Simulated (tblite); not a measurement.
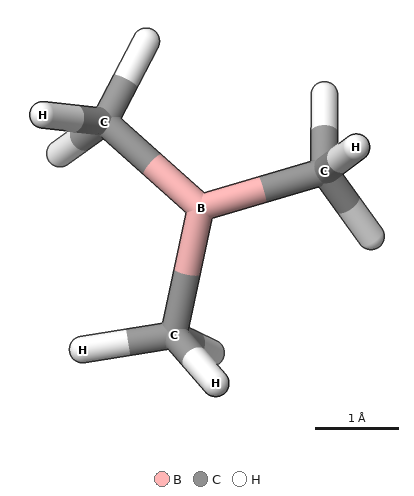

*The starting structure (stick view, seen on its broad side).*

Bond lengths as drawn: B–C 1.56 to 1.62 Å and C–H 1.08 to 1.13 Å.

**Run report: C₃H₉B (charge +1), geometry relaxation (part 1 of 2)**

System: C₃H₉B, charge +1, multiplicity 2.
Method: GFN2-xTB geometry optimisation, gas phase (tblite 0.8.0).

Input file
```
{"job": {"kind": "relax", "xc": "GFN2-xTB", "basis": "xTB"}, "charge": 1, "multiplicity": 2}
B      0.042578    -0.048834    -0.305022
C     -1.162151    -1.052908     0.013244
C      1.503336    -0.448354     0.070185
C     -0.330825     1.521308    -0.163277
H     -1.784087    -1.251743    -0.891534
H     -1.814400    -0.564208     0.762110
H     -0.695087    -1.979603     0.425986
H      1.413902    -1.280873     0.825804
H      2.025206    -0.860277    -0.825892
H      1.999541     0.400925     0.520235
H      0.276326     2.012858    -0.904050
H     -1.419561     1.681198    -0.330904
H     -0.016532     1.869082     0.829869
```

The first line tells a small driver script what to run in tblite; the rest is the geometry in Å.

Run on 1 CPU thread, shared host.

Launched with:
```bash
OMP_NUM_THREADS=1 python <driver script> task.json out
```

Output
```
step      E/eV     max force
  0    -318.49761    1.438
  1    -318.61943    1.148
  2    -318.71806    0.727
  3    -318.75472    0.585
  4    -318.80117    0.632
  5    -318.82863    0.706
  6    -318.88064    0.498
  7    -318.90506    0.410
  8    -318.92301    0.348
  9    -318.93556    0.312
 10    -318.95188    0.372
 11    -318.96891    0.418
 12    -318.98284    0.387
 13    -318.99309    0.278
 14    -319.00411    0.284
 15    -319.01550    0.250
 16    -319.02227    0.159
 17    -319.02502    0.121
 18    -319.02645    0.096
 19    -319.02769    0.093
 20    -319.02856    0.058
 21    -319.02890    0.034
 22    -319.02904    0.027
 23    -319.02921    0.034
 24    -319.02951    0.057
 25    -319.02988    0.065
 26    -319.03017    0.050
 27    -319.03036    0.043
 28    -319.03055    0.039
 29    -319.03080    0.043
 30    -319.03109    0.047
 31    -319.03131    0.033
 32    -319.03146    0.030
 33    -319.03162    0.032
 34    -319.03186    0.048
 35    -319.03213    0.050
 36    -319.03232    0.032
 37    -319.03240    0.017
 38    -319.03244    0.016
 39    -319.03247    0.018
 40    -319.03250    0.019
 41    -319.03254    0.021
 42    -319.03259    0.026
 43    -319.03268    0.035
 44    -319.03282    0.044
 45    -319.03299    0.044
 46    -319.03315    0.041
 47    -319.03329    0.037
 48    -319.03345    0.035
 49    -319.03365    0.050
 50    -319.03389    0.064
 51    -319.03418    0.075
 52    -319.03460    0.088
 53    -319.03519    0.095
 54    -319.03581    0.082
 55    -319.03623    0.052
 56    -319.03644    0.036
 57    -319.03640    0.058
 58    -319.03675    0.042
 59    -319.03696    0.047
 60    -319.03763    0.047
 61    -319.03795    0.065
 62    -319.03843    0.072
 63    -319.03971    0.084
 64    -319.04075    0.092
 65    -319.03981    0.200
 66    -319.04164    0.047
 67    -319.04197    0.039
 68    -319.04245    0.054
 69    -319.04256    0.052
 70    -319.04296    0.039
 71    -319.04317    0.044
 72    -319.04348    0.036
 73    -319.04367    0.030
 74    -319.04377    0.042
 75    -319.04385    0.021
 76    -319.04393    0.022
 77    -319.04409    0.033
 78    -319.04418    0.036
 79    -319.04438    0.043
 80    -319.04459    0.045
 81    -319.04488    0.050
 82    -319.04522    0.030
 83    -319.04248    0.263
 84    -319.04547    0.035
 85    -319.04559    0.028
 86    -319.04538    0.108
 87    -319.04584    0.021
 88    -319.04595    0.021
 89    -319.04584    0.086
 90    -319.04613    0.021
 91    -319.04622    0.020
 92    -319.04633    0.077
 93    -319.04657    0.015
 94    -319.04668    0.018
 95    -319.04687    0.037
 96    -319.04699    0.023
 97    -319.04712    0.019
 98    -319.04724    0.025
 99    -319.04730    0.019
100    -319.04733    0.020
101    -319.04739    0.018
102    -319.04744    0.017
103    -319.04751    0.018
104    -319.04754    0.017
105    -319.04762    0.015
106    -319.04769    0.012
107    -319.04775    0.017
108    -319.04780    0.023
109    -319.04783    0.026
110    -319.04789    0.014
111    -319.04794    0.017
112    -319.04801    0.018
113    -319.04806    0.018
114    -319.04810    0.017
115    -319.04812    0.013
116    -319.04813    0.011
117    -319.04814    0.021
118    -319.04816    0.014
119    -319.04818    0.012
120    -319.04820    0.012
121    -319.04826    0.015
122    -319.04834    0.020
123    -319.04846    0.029
124    -319.04860    0.035
125    -319.04877    0.026
126    -319.04888    0.037
127    -319.04891    0.050
128    -319.04912    0.027
129    -319.04923    0.020
130    -319.04933    0.032
131    -319.04940    0.021
132    -319.04947    0.020
133    -319.04952    0.012
134    -319.04953    0.008
135    -319.04954    0.008
```

Trajectory as extended XYZ (Å, eV, eV/Å), 28 frames, from step=0 to step=135
```
13
Properties=species:S:1:pos:R:3:forces:R:3 step=0 energy=-318.49761
B     0.0426   -0.0488   -0.3050    0.1290  -0.3840   1.3800
C    -1.1622   -1.0529    0.0132   -0.1490   0.3240  -0.3960
C     1.5033   -0.4484    0.0702   -0.8100  -0.9120  -0.5560
C    -0.3308    1.5213   -0.1633   -0.9620  -0.5040  -0.0270
H    -1.7841   -1.2517   -0.8915    0.4330   0.0610   0.6780
H    -1.8144   -0.5642    0.7621    0.1700  -0.5850  -0.3320
H    -0.6951   -1.9796    0.4260   -0.6790   0.6240  -0.3770
H     1.4139   -1.2809    0.8258    0.4750   0.8510  -0.5660
H     2.0252   -0.8603   -0.8259    0.0200   0.4690   0.7500
H     1.9995    0.4009    0.5202    0.6710  -0.2070  -0.0630
H     0.2763    2.0129   -0.9040    0.1300   0.2860  -0.3770
H    -1.4196    1.6812   -0.3309    0.8570   0.1200   0.1690
H    -0.0165    1.8691    0.8299   -0.2840  -0.1450  -0.2830
13
Properties=species:S:1:pos:R:3:forces:R:3 step=5 energy=-318.82863
B     0.0407   -0.0589   -0.1597    0.2790  -0.0990  -0.0990
C    -1.1787   -1.0079    0.0054   -0.3820  -0.1210   0.0930
C     1.4886   -0.4537    0.0533    0.1240  -0.2680   0.0810
C    -0.3502    1.4912   -0.1847   -0.4320   0.1900   0.0950
H    -1.7671   -1.2361   -0.8786    0.0040   0.2510  -0.1250
H    -1.8507   -0.6151    0.7566   -0.3730   0.0100   0.0850
H    -0.7627   -1.9398    0.3853   -0.0040  -0.1660  -0.0080
H     1.4898   -1.2408    0.8102    0.1950  -0.1340   0.1170
H     2.0597   -0.8266   -0.7919   -0.0670   0.0200  -0.2170
H     2.0794    0.3335    0.4852    0.5580   0.4070   0.1420
H     0.2547    2.0006   -0.9264    0.0860  -0.0770  -0.2180
H    -1.4033    1.7093   -0.3300    0.0000  -0.0620  -0.1160
H    -0.0621    1.8429    0.8023    0.0120   0.0500   0.1700
13
Properties=species:S:1:pos:R:3:forces:R:3 step=10 energy=-318.95188
B     0.0775   -0.0641   -0.0953   -0.1870   0.0450   0.2160
C    -1.2276   -0.9948    0.0344    0.3080   0.2060  -0.0340
C     1.5507   -0.4569    0.0923   -0.0710   0.1800   0.0290
C    -0.3893    1.4823   -0.1801    0.2200  -0.0930  -0.0150
H    -1.7546   -1.1389   -0.9056    0.0590   0.1600  -0.0980
H    -1.9635   -0.6443    0.7587    0.1290   0.0200  -0.0710
H    -0.8217   -1.9547    0.3593   -0.0710  -0.0490   0.0560
H     1.6111   -1.2620    0.8303    0.1690  -0.0270  -0.0020
H     2.0412   -0.8099   -0.8174   -0.1140  -0.0660  -0.0300
H     2.2191    0.3348    0.4667   -0.2100  -0.1550  -0.0780
H     0.2298    1.9445   -0.9612   -0.1220  -0.1490   0.1670
H    -1.4324    1.7119   -0.3667    0.0030  -0.1380   0.0210
H    -0.1021    1.8506    0.8115   -0.1140   0.0660  -0.1600
13
Properties=species:S:1:pos:R:3:forces:R:3 step=15 energy=-319.01550
B     0.0889   -0.0662    0.0125    0.1890  -0.0100  -0.0060
C    -1.2049   -0.9662    0.0388   -0.2170  -0.1230  -0.0130
C     1.5624   -0.4586    0.1231    0.0270  -0.1870  -0.0270
C    -0.4007    1.4470   -0.1651   -0.1270   0.0160   0.0350
H    -1.6911   -0.9955   -0.9376    0.1530  -0.0610  -0.0110
H    -1.9798   -0.6450    0.7279   -0.0130   0.1520   0.1170
H    -0.8882   -1.9665    0.3506    0.0420   0.0210  -0.1260
H     1.7476   -1.2735    0.8304   -0.0650  -0.0110   0.0140
H     1.9485   -0.8135   -0.8391   -0.0700   0.0360   0.0140
H     2.2491    0.3272    0.4397    0.0010   0.1180  -0.0170
H     0.2073    1.8666   -0.9601    0.1260   0.0280  -0.1350
H    -1.4438    1.6406   -0.3849   -0.0640  -0.1000   0.0130
H    -0.1568    1.9022    0.7905    0.0180   0.1210   0.1420
13
Properties=species:S:1:pos:R:3:forces:R:3 step=20 energy=-319.02856
B     0.0993   -0.0638    0.0276   -0.0410   0.0140   0.0280
C    -1.2116   -0.9638    0.0430    0.0500   0.0300   0.0000
C     1.5647   -0.4720    0.1289   -0.0100   0.0200   0.0100
C    -0.4037    1.4449   -0.1557    0.0210   0.0130   0.0090
H    -1.6585   -0.9846   -0.9496   -0.0110  -0.0100   0.0040
H    -1.9757   -0.6191    0.7364    0.0130   0.0000  -0.0290
H    -0.8910   -1.9681    0.3305    0.0060   0.0120  -0.0060
H     1.7600   -1.2835    0.8344   -0.0070  -0.0110   0.0000
H     1.9245   -0.8160   -0.8446    0.0280  -0.0310  -0.0080
H     2.2406    0.3346    0.4285    0.0160  -0.0320  -0.0150
H     0.2095    1.8513   -0.9637   -0.0420  -0.0100   0.0290
H    -1.4512    1.6092   -0.3832    0.0040  -0.0060   0.0110
H    -0.1686    1.9294    0.7944   -0.0260   0.0120  -0.0320
13
Properties=species:S:1:pos:R:3:forces:R:3 step=25 energy=-319.02988
B     0.1010   -0.0592    0.0393    0.0490   0.0090  -0.0420
C    -1.2054   -0.9589    0.0414   -0.0310  -0.0170  -0.0080
C     1.5660   -0.4743    0.1296    0.0140  -0.0190  -0.0090
C    -0.4072    1.4461   -0.1503   -0.0230  -0.0110   0.0010
H    -1.6546   -0.9820   -0.9502    0.0200   0.0070  -0.0170
H    -1.9740   -0.6143    0.7282   -0.0070  -0.0040   0.0200
H    -0.8885   -1.9649    0.3258    0.0130   0.0040   0.0130
H     1.7596   -1.2872    0.8348   -0.0110   0.0100   0.0080
H     1.9243   -0.8258   -0.8436   -0.0230  -0.0030   0.0200
H     2.2507    0.3269    0.4218    0.0140  -0.0140   0.0030
H     0.2001    1.8473   -0.9624    0.0030   0.0160  -0.0190
H    -1.4553    1.6009   -0.3798   -0.0190   0.0050   0.0080
H    -0.1784    1.9441    0.7922    0.0010   0.0160   0.0220
13
Properties=species:S:1:pos:R:3:forces:R:3 step=30 energy=-319.03109
B     0.1080   -0.0498    0.0286   -0.0400  -0.0010   0.0260
C    -1.2021   -0.9581    0.0371    0.0350   0.0190   0.0090
C     1.5679   -0.4794    0.1280   -0.0140   0.0050   0.0080
C    -0.4135    1.4498   -0.1457    0.0070   0.0160  -0.0110
H    -1.6485   -0.9856   -0.9560    0.0230   0.0060   0.0060
H    -1.9693   -0.6127    0.7262    0.0110  -0.0090  -0.0140
H    -0.8760   -1.9587    0.3296   -0.0020   0.0060  -0.0030
H     1.7456   -1.2889    0.8401    0.0020  -0.0100   0.0120
H     1.9247   -0.8424   -0.8398    0.0030  -0.0230  -0.0180
H     2.2630    0.3135    0.4187   -0.0040   0.0000  -0.0050
H     0.1878    1.8541   -0.9631   -0.0250   0.0150   0.0030
H    -1.4641    1.5992   -0.3707    0.0020   0.0090   0.0040
H    -0.1854    1.9575    0.7937    0.0010  -0.0340  -0.0170
13
Properties=species:S:1:pos:R:3:forces:R:3 step=35 energy=-319.03213
B     0.1110   -0.0401    0.0321    0.0420   0.0250  -0.0100
C    -1.1913   -0.9533    0.0363   -0.0290  -0.0280   0.0030
C     1.5668   -0.4861    0.1283    0.0080  -0.0050  -0.0010
C    -0.4205    1.4544   -0.1458   -0.0020  -0.0200   0.0020
H    -1.6277   -0.9802   -0.9607    0.0010  -0.0010  -0.0070
H    -1.9642   -0.6130    0.7197   -0.0230   0.0130   0.0010
H    -0.8663   -1.9526    0.3306    0.0140  -0.0190  -0.0020
H     1.7375   -1.2915    0.8484   -0.0020   0.0110  -0.0100
H     1.9173   -0.8649   -0.8377   -0.0190   0.0020   0.0300
H     2.2722    0.3006    0.4115   -0.0060   0.0050  -0.0130
H     0.1685    1.8661   -0.9673    0.0020   0.0090  -0.0120
H    -1.4738    1.5990   -0.3615   -0.0010   0.0060  -0.0010
H    -0.1910    1.9600    0.7930    0.0160   0.0010   0.0190
13
Properties=species:S:1:pos:R:3:forces:R:3 step=40 energy=-319.03250
B     0.1134   -0.0338    0.0293   -0.0100  -0.0160   0.0030
C    -1.1898   -0.9554    0.0365    0.0040   0.0050  -0.0050
C     1.5656   -0.4878    0.1287    0.0000   0.0000   0.0010
C    -0.4217    1.4555   -0.1460   -0.0010   0.0100   0.0030
H    -1.6213   -0.9817   -0.9628    0.0000  -0.0080  -0.0010
H    -1.9645   -0.6120    0.7171    0.0010  -0.0060  -0.0080
H    -0.8596   -1.9531    0.3315   -0.0030   0.0050  -0.0010
H     1.7324   -1.2911    0.8509    0.0070   0.0030   0.0100
H     1.9138   -0.8741   -0.8338   -0.0040  -0.0070  -0.0030
H     2.2729    0.2985    0.4076    0.0000   0.0070  -0.0060
H     0.1614    1.8734   -0.9693    0.0020  -0.0010   0.0000
H    -1.4758    1.6021   -0.3575   -0.0010   0.0050   0.0060
H    -0.1887    1.9581    0.7945    0.0050   0.0040   0.0020
13
Properties=species:S:1:pos:R:3:forces:R:3 step=45 energy=-319.03299
B     0.1108   -0.0314    0.0329    0.0390   0.0190  -0.0080
C    -1.1879   -0.9574    0.0300   -0.0030   0.0000   0.0030
C     1.5625   -0.4896    0.1319    0.0180  -0.0070  -0.0130
C    -0.4220    1.4605   -0.1403   -0.0050  -0.0180   0.0030
H    -1.6102   -0.9896   -0.9731    0.0030  -0.0010   0.0010
H    -1.9691   -0.6153    0.7030   -0.0160  -0.0050  -0.0030
H    -0.8534   -1.9513    0.3319   -0.0120  -0.0030  -0.0020
H     1.7394   -1.2823    0.8640   -0.0230   0.0270   0.0190
H     1.8995   -0.8974   -0.8262   -0.0040   0.0120  -0.0100
H     2.2753    0.3001    0.3879   -0.0090  -0.0040  -0.0080
H     0.1511    1.8784   -0.9708    0.0140  -0.0150   0.0090
H    -1.4775    1.6101   -0.3423   -0.0120  -0.0020   0.0080
H    -0.1802    1.9637    0.7977    0.0110  -0.0010   0.0010
13
Properties=species:S:1:pos:R:3:forces:R:3 step=50 energy=-319.03389
B     0.1114   -0.0255    0.0337   -0.0450  -0.0450  -0.0030
C    -1.1860   -0.9603    0.0202   -0.0040  -0.0030   0.0060
C     1.5606   -0.4913    0.1312   -0.0130   0.0250  -0.0050
C    -0.4222    1.4641   -0.1292    0.0020   0.0160   0.0060
H    -1.5944   -1.0055   -0.9884    0.0240   0.0270  -0.0010
H    -1.9819   -0.6234    0.6788    0.0040   0.0120  -0.0040
H    -0.8492   -1.9499    0.3329    0.0010  -0.0050   0.0070
H     1.7402   -1.2553    0.8925   -0.0190   0.0120  -0.0180
H     1.8806   -0.9293   -0.8193    0.0200  -0.0080   0.0200
H     2.2770    0.3047    0.3532    0.0240   0.0040  -0.0150
H     0.1428    1.8780   -0.9674   -0.0050  -0.0090  -0.0090
H    -1.4802    1.6224   -0.3137    0.0090  -0.0170   0.0010
H    -0.1605    1.9699    0.8022    0.0010  -0.0090   0.0130
13
Properties=species:S:1:pos:R:3:forces:R:3 step=55 energy=-319.03623
B     0.1002   -0.0271    0.0409    0.0490   0.0080  -0.0140
C    -1.1836   -0.9669    0.0026   -0.0090   0.0090  -0.0120
C     1.5533   -0.4821    0.1257    0.0410  -0.0110  -0.0010
C    -0.4224    1.4722   -0.0997    0.0030  -0.0100   0.0020
H    -1.5388   -1.0191   -1.0258   -0.0110  -0.0060  -0.0080
H    -2.0160   -0.6375    0.6176   -0.0020   0.0000   0.0040
H    -0.8461   -1.9498    0.3383   -0.0340   0.0140   0.0100
H     1.7326   -1.1789    0.9498    0.0090   0.0090  -0.0180
H     1.8452   -1.0065   -0.7903    0.0080  -0.0010   0.0380
H     2.2955    0.3113    0.2581   -0.0320  -0.0040  -0.0120
H     0.1177    1.8677   -0.9628   -0.0100   0.0140   0.0030
H    -1.4840    1.6385   -0.2456   -0.0150  -0.0150   0.0020
H    -0.1154    1.9767    0.8180    0.0020  -0.0060   0.0070
13
Properties=species:S:1:pos:R:3:forces:R:3 step=60 energy=-319.03763
B     0.1016   -0.0210    0.0400    0.0010  -0.0290  -0.0270
C    -1.1801   -0.9668   -0.0157   -0.0070  -0.0060   0.0070
C     1.5525   -0.4816    0.1224   -0.0110  -0.0140  -0.0030
C    -0.4233    1.4770   -0.0786   -0.0100  -0.0040  -0.0030
H    -1.5019   -1.0349   -1.0547   -0.0060   0.0080   0.0060
H    -2.0340   -0.6450    0.5726   -0.0090   0.0450  -0.0110
H    -0.8490   -1.9422    0.3458    0.0010  -0.0040   0.0000
H     1.7322   -1.1264    0.9863    0.0340   0.0070   0.0240
H     1.8248   -1.0716   -0.7571    0.0280  -0.0100  -0.0130
H     2.3010    0.3123    0.1878    0.0020   0.0030   0.0040
H     0.0891    1.8725   -0.9579   -0.0010   0.0180  -0.0100
H    -1.4883    1.6455   -0.1930   -0.0230  -0.0080   0.0060
H    -0.0864    1.9808    0.8286   -0.0010  -0.0050   0.0180
```

Run time: the GFN2-xTB geometry optimisation behind this (13 atoms in its input) took 1 s (wall time) on one thread of Arm Neoverse V1. The machine was shared with other jobs.
